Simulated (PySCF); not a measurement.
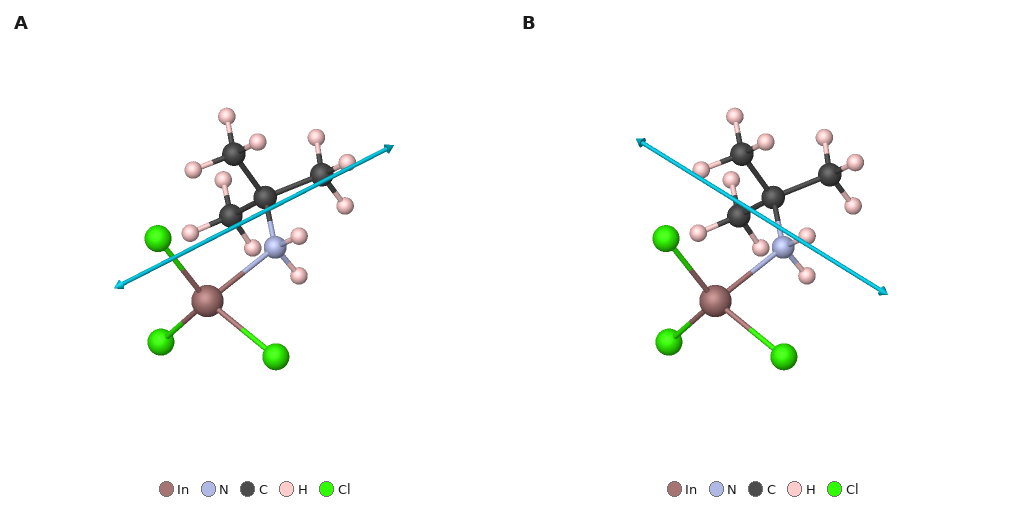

The double arrows show the directions of two transition dipoles from the ground state (lengths mean nothing). The geometry was computed by an optimisation with PBE0-D3(BJ)/def2-SVP. No frequency run is at hand to confirm it as a minimum. Level of theory: TDDFT ωB97X-D/def2-SVPD, vertical, gas phase, core orbitals frozen in the response, core potentials on In (PySCF 2.14.0).

> One belongs to singlet state 7 and one to singlet state 9. Which is which?

A: state 9, 7.80 eV (159 nm), oscillator strength 0.091, mainly HOMO−8 → LUMO (weight 0.77).
B: state 7, 7.53 eV (165 nm), oscillator strength 0.19, mainly HOMO−6 → LUMO (weight 0.79).

Timing: the TDDFT wB97X-D/def2-SVPD run behind this (20 atoms in its input) needed 6.2 min on one thread of Intel Xeon at 2.5 GHz, with a peak memory of 1.7 GiB. The host was shared with other jobs, which can slow a run.
